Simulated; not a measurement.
## Geometry relaxation, with input and output: C₂H₈BN

- system: C₂H₈BN, SMILES BN(C)C
- method: RKS revPBE-D4/6-31G*

It belongs to a series of runs on one base structure; here: end point A relaxed.

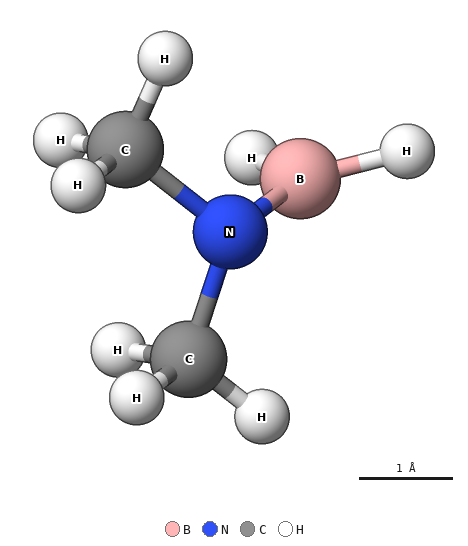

**Figure 1.** The structure as given in the input (ball-and-stick view, seen at a tilt).

## Results in brief

| quantity | value |
| --- | --- |
| outcome | converged |
| total energy | −4370.6267 eV |
| mean-field energy | −4369.9465 eV |
| largest force (length of the vector) at the end | 0.014 eV/Å |
| hardware | 1 thread of Arm Neoverse V2, 24 GiB of memory available, shared host |
| wall time | 36 s |
| peak memory | 0.15 GiB |

## Input
```yaml
crystal:
  periodic: [false, false, false]
  atoms:
    - { symbol: B, position_ang: [-0.1932, 1.4771, -0.0899] }
    - { symbol: "N", position_ang: [0.4545, 0.1864, 0.1998] }
    - { symbol: C, position_ang: [-0.3732, -0.579, 1.1505] }
    - { symbol: C, position_ang: [0.6987, -0.564, -1.0469] }
    - { symbol: H, position_ang: [0.3073, 2.5331, 0.1225] }
    - { symbol: H, position_ang: [-1.3255, 1.5547, -0.5767] }
    - { symbol: H, position_ang: [-1.3254, -0.8169, 0.7669] }
    - { symbol: H, position_ang: [-0.4105, 0.0026, 2.1093] }
    - { symbol: H, position_ang: [0.1818, -1.5154, 1.4532] }
    - { symbol: H, position_ang: [-0.3544, -0.8117, -1.491] }
    - { symbol: H, position_ang: [1.2381, -0.0038, -1.7457] }
    - { symbol: H, position_ang: [1.1788, -1.5183, -0.818] }
basis:
  gaussian: { orbitals: "6-31G*" }
hamiltonian:
  xc: revpbe
  dispersion: d4
relax:
  f_tol: 0.015
  max_steps: 40
```

Launch command:
```bash
dft run input.yaml --threads 1 --pin off --max-ram 2048MiB --backend cpu --events-out ev --progress --plain --runs-dir out
```

## What the program printed
```
The last accepted step is kept in [file] (removed where the run ends without a failure and the disk answers)
Engine: dft, aarch64-unknown-linux-gnu
Functional definition: revPBE
  parameter kappa = 1.245
  parameter beta = 0.06672455060314922
  exchange = pbe_x(kappa = kappa, mu = beta*pi^2/3)
  correlation = pbe_c(beta = beta)
1015 factors; their error is unknown
mean field evaluation 1: about -4360.8528 eV, gradient 5.5e1 eV
mean field evaluation 2: about -4319.5266 eV, gradient 1.2e2 eV
mean field evaluation 4: about -4367.9635 eV, gradient 9.2e0 eV
mean field evaluation 8: about -4368.2058 eV, gradient 1.3e-1 eV
mean field evaluation 16: about -4368.1310 eV, gradient 1.4e-4 eV
mean field -4368.13100432 eV, -160.5258535834 hartree, gradient 5.2e-5 eV, S^2 0.000000; 0 other end points of the search recorded, 0 dependent functions left out
the calculation of the forces begins
reference -4368.13103537 eV, -160.5258547244 hartree; 16, 16 occupied and 60, 60 virtual orbitals, 1015 factors
relax step   1: F+E_penalty+E_count = -4368.82027399 eV  Δ(F+E_penalty+E_count) = +0.000e0 eV  max|allowed force component| = 3.507e0 eV/Å  Δτ_max = 0.0000 Å  (27 SCF iters, accepted)
these checks for a lower state are left out or cut short: starts, cluster_reference, orbital_swaps, neighbouring_geometries, increment
1015 factors; their error is unknown
mean field -4368.38947930 eV, -160.5353523636 hartree, gradient 1.0e-5 eV, S^2 0.000000; 0 other end points of the search recorded, 0 dependent functions left out
[... from here on the field's lines of each further geometry are left out, up to the last ...]
relax step   2: F+E_penalty+E_count = -4369.07940095 eV  Δ(F+E_penalty+E_count) = -2.591e-1 eV  max|allowed force component| = 9.816e-1 eV/Å  Δτ_max = 0.0854 Å  (29 SCF iters, accepted)
relax step   3: F+E_penalty+E_count = -4369.17016237 eV  Δ(F+E_penalty+E_count) = -9.076e-2 eV  max|allowed force component| = 3.460e-1 eV/Å  Δτ_max = 0.1999 Å  (35 SCF iters, accepted)
relax step   4: F+E_penalty+E_count = -4369.30922038 eV  Δ(F+E_penalty+E_count) = -1.391e-1 eV  max|allowed force component| = 7.709e-1 eV/Å  Δτ_max = 0.1997 Å  (28 SCF iters, accepted)
relax step   5: F+E_penalty+E_count = -4369.52051187 eV  Δ(F+E_penalty+E_count) = -2.113e-1 eV  max|allowed force component| = 9.820e-1 eV/Å  Δτ_max = 0.1952 Å  (28 SCF iters, accepted)
relax step   6: F+E_penalty+E_count = -4369.76516616 eV  Δ(F+E_penalty+E_count) = -2.447e-1 eV  max|allowed force component| = 1.009e0 eV/Å  Δτ_max = 0.1959 Å  (28 SCF iters, accepted)
relax step   7: F+E_penalty+E_count = -4370.03444093 eV  Δ(F+E_penalty+E_count) = -2.693e-1 eV  max|allowed force component| = 7.451e-1 eV/Å  Δτ_max = 0.1955 Å  (29 SCF iters, accepted)
relax step   8: F+E_penalty+E_count = -4370.25660372 eV  Δ(F+E_penalty+E_count) = -2.222e-1 eV  max|allowed force component| = 6.695e-1 eV/Å  Δτ_max = 0.1953 Å  (28 SCF iters, accepted)
relax step   9: F+E_penalty+E_count = -4370.41946492 eV  Δ(F+E_penalty+E_count) = -1.629e-1 eV  max|allowed force component| = 5.803e-1 eV/Å  Δτ_max = 0.2000 Å  (28 SCF iters, accepted)
relax step  10: F+E_penalty+E_count = -4370.53697827 eV  Δ(F+E_penalty+E_count) = -1.175e-1 eV  max|allowed force component| = 3.969e-1 eV/Å  Δτ_max = 0.2000 Å  (28 SCF iters, accepted)
relax step  11: F+E_penalty+E_count = -4370.60553895 eV  Δ(F+E_penalty+E_count) = -6.856e-2 eV  max|allowed force component| = 1.930e-1 eV/Å  Δτ_max = 0.2000 Å  (28 SCF iters, accepted)
relax step  12: F+E_penalty+E_count = -4370.62510756 eV  Δ(F+E_penalty+E_count) = -1.957e-2 eV  max|allowed force component| = 1.428e-1 eV/Å  Δτ_max = 0.1551 Å  (28 SCF iters, accepted)
relax step  13: F+E_penalty+E_count = -4370.62643470 eV  Δ(F+E_penalty+E_count) = -1.327e-3 eV  max|allowed force component| = 6.064e-2 eV/Å  Δτ_max = 0.0224 Å  (30 SCF iters, accepted)
the calculation of the forces begins
reference -4369.94654786 eV, -160.5925735777 hartree; 16, 16 occupied and 60, 60 virtual orbitals, 1015 factors
relax step  14: F+E_penalty+E_count = -4370.62668294 eV  Δ(F+E_penalty+E_count) = -2.482e-4 eV  max|allowed force component| = 9.603e-3 eV/Å  Δτ_max = 0.0072 Å  (31 SCF iters, accepted)
1015 factors; their error is unknown
mean field evaluation 128: about -4369.9465 eV, gradient 5.2e-3 eV
```

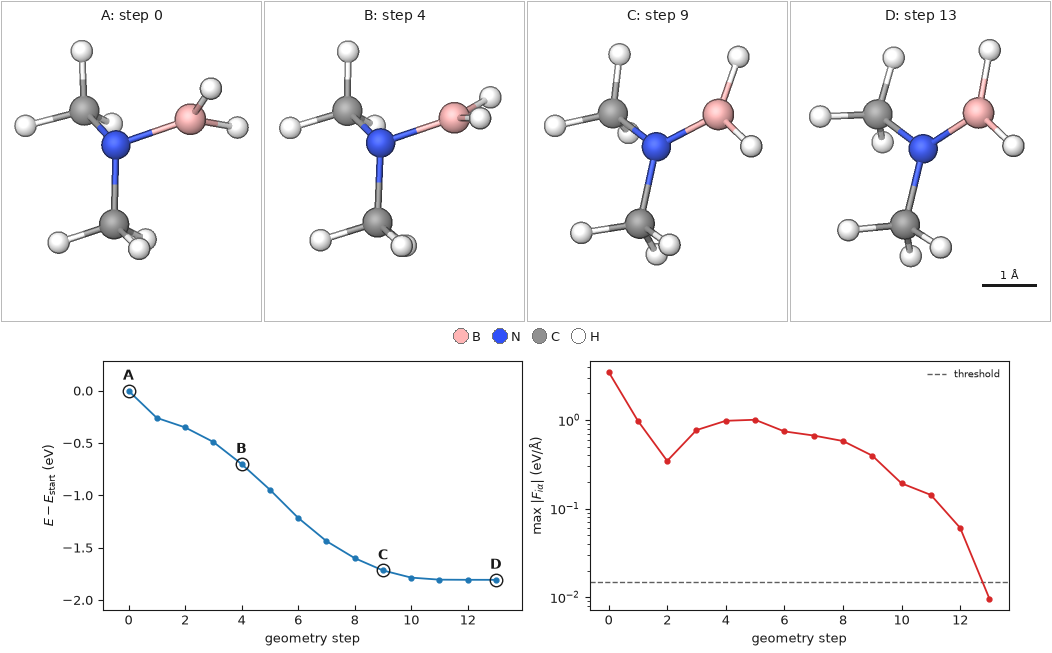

**Figure 2.** Frames of the relaxation (ball-and-stick view, seen at a tilt) above the curves, on which the letters mark them (the first geometry is step 0 here and step 1 in the log).

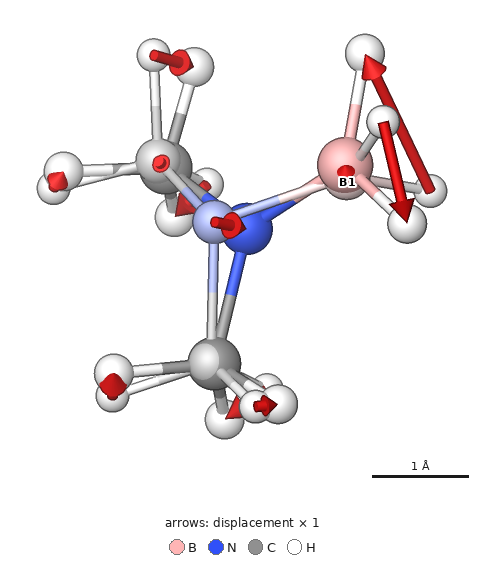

**Figure 3.** Start (faint) and end (solid) with the displacements as red arrows, at true length (ball-and-stick view, seen at a tilt). The two geometries are laid on each other by the best rigid fit. H6 moves most after the best rigid fit: 1.75 Å. By element the largest moves are H 1.75 Å, N 0.50 Å, C 0.21 Å, B 0.18 Å. Distances before and after: B1–N2 1.473 → 1.403 Å, C4–H10 1.169 → 1.108 Å, C3–H7 1.054 → 1.108 Å, C4–H11 1.046 → 1.099 Å. Among the angles that change: B1–N2–C3 109.6° → 123.5°, B1–N2–C4 110.6° → 123.5°, H5–B1–H6 113.6° → 122.5°. After 13 geometry steps the energy has fallen by 1.806 eV. Largest force component: 3.5 eV/Å at the start, 0.0096 eV/Å at the end. (Atoms are counted from 1 in the order of the input.)

```
mean field -4369.94651757 eV, -160.5925724644 hartree, gradient 8.4e-6 eV, S^2 0.000000; 1 other end points of the search recorded, 0 dependent functions left out
the calculation of the forces begins
reference -4369.94654786 eV, -160.5925735777 hartree; 16, 16 occupied and 60, 60 virtual orbitals, 1015 factors
Total energy: -4370.62671324 eV, -160.6175691942 hartree
Atom 0 at    -0.115601     1.592083     0.021454 Å, force    -0.009603    -0.008839    -0.006185 eV/Å
Atom 1 at    -0.008978     0.193502     0.005028 Å, force     0.001768     0.008956     0.001118 eV/Å
Atom 2 at    -0.583269    -0.672460     1.035542 Å, force    -0.000055     0.000387     0.000379 eV/Å
Atom 3 at     0.689321    -0.551081    -1.043704 Å, force    -0.000068     0.002708     0.000071 eV/Å
Atom 4 at     0.390637     2.223582    -0.875087 Å, force     0.005605     0.001941    -0.000996 eV/Å
Atom 5 at    -0.713041     2.118717     0.929640 Å, force     0.002117    -0.000822     0.004047 eV/Å
Atom 6 at    -1.315226    -1.376848     0.593939 Å, force     0.001788    -0.000226    -0.000581 eV/Å
Atom 7 at    -1.090071    -0.058970     1.793767 Å, force    -0.000618     0.001140    -0.000415 eV/Å
Atom 8 at     0.206204    -1.273672     1.527442 Å, force     0.000260    -0.003174     0.001870 eV/Å
Atom 9 at     0.000172    -1.253294    -1.552420 Å, force    -0.000841    -0.000542     0.000350 eV/Å
Atom 10 at     1.097339     0.149952    -1.785503 Å, force    -0.000470    -0.000397     0.000177 eV/Å
Atom 11 at     1.519512    -1.146712    -0.616099 Å, force     0.000116    -0.001132     0.000165 eV/Å
Dipole moment:     0.034604    -0.446870    -0.004898 e Å
```

## Trajectory as extended XYZ (Å, eV, eV/Å), 9 of the 14 frames kept, from step=1 to step=14
```
12
Properties=species:S:1:pos:R:3:forces:R:3 step=1 energy=-4368.82027
B    -0.1932    1.4771   -0.0899   -0.5872  -0.2639  -0.2156
N     0.4545    0.1864    0.1998    0.6182   0.3490   0.1048
C    -0.3732   -0.5790    1.1505    2.7086   0.3399   1.3535
C     0.6987   -0.5640   -1.0469   -3.5071  -1.0392   1.2704
H     0.3073    2.5331    0.1225    0.5385   0.3958   0.1566
H    -1.3255    1.5547   -0.5767    0.1254  -0.3183   0.1146
H    -1.3254   -0.8169    0.7669   -1.9653  -0.5175  -0.5016
H    -0.4105    0.0026    2.1093   -0.4421  -0.1987  -0.4806
H     0.1818   -1.5154    1.4532   -0.3943   0.3923  -0.4384
H    -0.3544   -0.8117   -1.4910    1.3139   0.0128  -0.0524
H     1.2381   -0.0038   -1.7457    1.2297   1.0808  -1.3460
H     1.1788   -1.5183   -0.8180    0.3618  -0.2329   0.0348
12
Properties=species:S:1:pos:R:3:forces:R:3 step=3 energy=-4369.17016
B    -0.1937    1.4843   -0.0911   -0.1723   0.0997   0.2285
N     0.4627    0.2033    0.2134   -0.3148   0.1017  -0.1188
C    -0.3664   -0.5697    1.1535    0.3018  -0.0639   0.2062
C     0.6630   -0.5580   -1.0350   -0.2188  -0.2088   0.0648
H     0.4276    2.5269   -0.0468    0.0530  -0.1087  -0.3460
H    -1.4026    1.5106   -0.3270    0.1958   0.0319   0.2063
H    -1.3589   -0.8378    0.7483   -0.2672  -0.0861  -0.0638
H    -0.5045    0.0057    2.0908   -0.0275  -0.0870  -0.1384
H     0.1746   -1.5018    1.4199   -0.0933   0.0695  -0.0332
H    -0.2948   -0.8459   -1.5575    0.2701   0.1476   0.2127
H     1.2721    0.0219   -1.7372    0.1965   0.1259  -0.1826
H     1.1980   -1.4949   -0.7973    0.0767  -0.0219  -0.0359
12
Properties=species:S:1:pos:R:3:forces:R:3 step=4 energy=-4369.30922
B    -0.2019    1.4899   -0.0779    0.1620   0.2347  -0.0041
N     0.4429    0.2042    0.2249   -0.7709   0.3025  -0.1371
C    -0.3845   -0.5861    1.1518    0.0883  -0.1829   0.0967
C     0.6759   -0.5453   -1.0248    0.2463  -0.1001  -0.0357
H     0.4824    2.5019   -0.2372   -0.2350  -0.4554  -0.3062
H    -1.4331    1.5444   -0.1714    0.3484   0.1270   0.3810
H    -1.3781   -0.8638    0.7382   -0.0445  -0.0212  -0.0210
H    -0.5396   -0.0210    2.0903   -0.0020  -0.0646  -0.1125
H     0.1613   -1.5147    1.4092   -0.0601   0.0026   0.0194
H    -0.2637   -0.8366   -1.5638    0.1567   0.1102   0.1868
H     1.2940    0.0506   -1.7158    0.0662   0.0417  -0.0348
H     1.2213   -1.4786   -0.7896    0.0445   0.0056  -0.0326
12
Properties=species:S:1:pos:R:3:forces:R:3 step=6 energy=-4369.76517
B    -0.2161    1.5190   -0.0706    0.1737  -0.0975   0.1352
N     0.3460    0.2052    0.2049   -1.0089   0.5389  -0.5723
C    -0.4335   -0.6218    1.1398   -0.0189  -0.1245  -0.0097
C     0.7198   -0.5347   -1.0186    0.4521  -0.0489   0.1050
H     0.4942    2.3923   -0.5656   -0.3364  -0.4687  -0.1868
H    -1.4114    1.7141    0.1780    0.5976   0.1979   0.3514
H    -1.4257   -0.9254    0.7367    0.1005  -0.0295   0.0065
H    -0.5935   -0.0587    2.0738   -0.0361  -0.0305  -0.0507
H     0.1399   -1.5331    1.3916   -0.0256  -0.0196  -0.0077
H    -0.1754   -0.8638   -1.5939    0.0933   0.0369   0.0930
H     1.3388    0.0968   -1.6830   -0.0493  -0.0021   0.1275
H     1.2939   -1.4450   -0.7590    0.0582   0.0476   0.0086
12
Properties=species:S:1:pos:R:3:forces:R:3 step=7 energy=-4370.03444
B    -0.2220    1.5336   -0.0633   -0.1292   0.0672   0.1175
N     0.2614    0.2071    0.1668   -0.4971   0.1503  -0.5841
C    -0.4622   -0.6380    1.1291    0.1684  -0.0102   0.0308
C     0.7476   -0.5356   -1.0198   -0.1188  -0.0344   0.3024
H     0.4707    2.3261   -0.6895   -0.3251  -0.3518  -0.1203
H    -1.3606    1.8194    0.3347    0.7451   0.1499   0.2631
H    -1.4448   -0.9641    0.7437   -0.0927  -0.1274  -0.0071
H    -0.6100   -0.0682    2.0606   -0.0997  -0.0389  -0.0644
H     0.1402   -1.5333    1.3810   -0.0459   0.0582  -0.0794
H    -0.1292   -0.8886   -1.6100    0.2270  -0.0263   0.0131
H     1.3542    0.1157   -1.6648    0.0606   0.0920   0.0420
H     1.3317   -1.4294   -0.7346    0.1074   0.0713   0.0863
12
Properties=species:S:1:pos:R:3:forces:R:3 step=9 energy=-4370.41946
B    -0.2119    1.5632   -0.0432   -0.2320   0.3560   0.0821
N     0.1392    0.2123    0.0966   -0.1577  -0.4959  -0.3374
C    -0.5086   -0.6565    1.0924    0.0846   0.1009   0.0310
C     0.7527   -0.5421   -1.0172   -0.1623   0.1412   0.1980
H     0.3893    2.2413   -0.8551   -0.2133  -0.1237   0.0176
H    -1.1534    1.9931    0.6210    0.5803   0.0064   0.0083
H    -1.4562   -1.0852    0.7155   -0.0092  -0.0625  -0.0304
H    -0.7148   -0.0711    2.0012   -0.0936  -0.0177  -0.0464
H     0.1629   -1.4909    1.3693    0.0005   0.0341  -0.0355
H    -0.0560   -0.9908   -1.6311    0.1417  -0.0495  -0.0197
H     1.3365    0.1378   -1.6549    0.0086   0.0245   0.0333
H     1.3973   -1.3663   -0.6604    0.0522   0.0861   0.0991
12
Properties=species:S:1:pos:R:3:forces:R:3 step=11 energy=-4370.60554
B    -0.1544    1.5897   -0.0026   -0.0764   0.1108   0.0287
N     0.0392    0.2020    0.0387   -0.0373  -0.1930  -0.1006
C    -0.5597   -0.6732    1.0536    0.0817   0.0699  -0.0033
C     0.7175   -0.5474   -1.0278   -0.0915   0.0561   0.0357
H     0.3531    2.2191   -0.9027   -0.0156  -0.0203   0.0295
H    -0.8467    2.1156    0.8446    0.1542  -0.0657  -0.0193
H    -1.3809   -1.2812    0.6245    0.0260   0.0027  -0.0072
H    -0.9560   -0.0647    1.8801   -0.0254  -0.0080  -0.0481
H     0.2013   -1.3703    1.4566   -0.0280   0.0253   0.0031
H    -0.0192   -1.1586   -1.5865    0.0520  -0.0276  -0.0132
H     1.2020    0.1495   -1.7281   -0.0337   0.0067   0.0442
H     1.4809   -1.2357   -0.6163   -0.0060   0.0431   0.0504
12
Properties=species:S:1:pos:R:3:forces:R:3 step=12 energy=-4370.62511
B    -0.1220    1.5912    0.0188    0.0248  -0.1428  -0.0168
N    -0.0005    0.1923    0.0072   -0.0516   0.1232   0.0242
C    -0.5817   -0.6675    1.0392    0.0188  -0.0512  -0.0553
C     0.6945   -0.5500   -1.0448    0.0068  -0.0197   0.0357
H     0.3756    2.2147   -0.8870    0.0012   0.0600   0.0142
H    -0.7205    2.1026    0.9338    0.0004   0.0623  -0.0134
H    -1.3226   -1.3617    0.5961   -0.0078  -0.0019   0.0201
H    -1.0770   -0.0512    1.8027   -0.0053   0.0078  -0.0201
H     0.2011   -1.2801    1.5253    0.0275  -0.0239   0.0188
H     0.0005   -1.2398   -1.5636   -0.0009  -0.0087  -0.0032
H     1.1147    0.1536   -1.7782   -0.0083  -0.0147   0.0182
H     1.5148   -1.1591   -0.6155   -0.0056   0.0097  -0.0224
12
Properties=species:S:1:pos:R:3:forces:R:3 step=14 energy=-4370.62668
B    -0.1156    1.5921    0.0215   -0.0096  -0.0088  -0.0062
N    -0.0090    0.1935    0.0050    0.0018   0.0090   0.0011
C    -0.5833   -0.6725    1.0355   -0.0001   0.0004   0.0004
C     0.6893   -0.5511   -1.0437   -0.0001   0.0027   0.0001
H     0.3906    2.2236   -0.8751    0.0056   0.0019  -0.0010
H    -0.7130    2.1187    0.9296    0.0021  -0.0008   0.0040
H    -1.3152   -1.3768    0.5939    0.0018  -0.0002  -0.0006
H    -1.0901   -0.0590    1.7938   -0.0006   0.0011  -0.0004
H     0.2062   -1.2737    1.5274    0.0003  -0.0032   0.0019
H     0.0002   -1.2533   -1.5524   -0.0008  -0.0005   0.0003
H     1.0973    0.1500   -1.7855   -0.0005  -0.0004   0.0002
H     1.5195   -1.1467   -0.6161    0.0001  -0.0011   0.0002
```
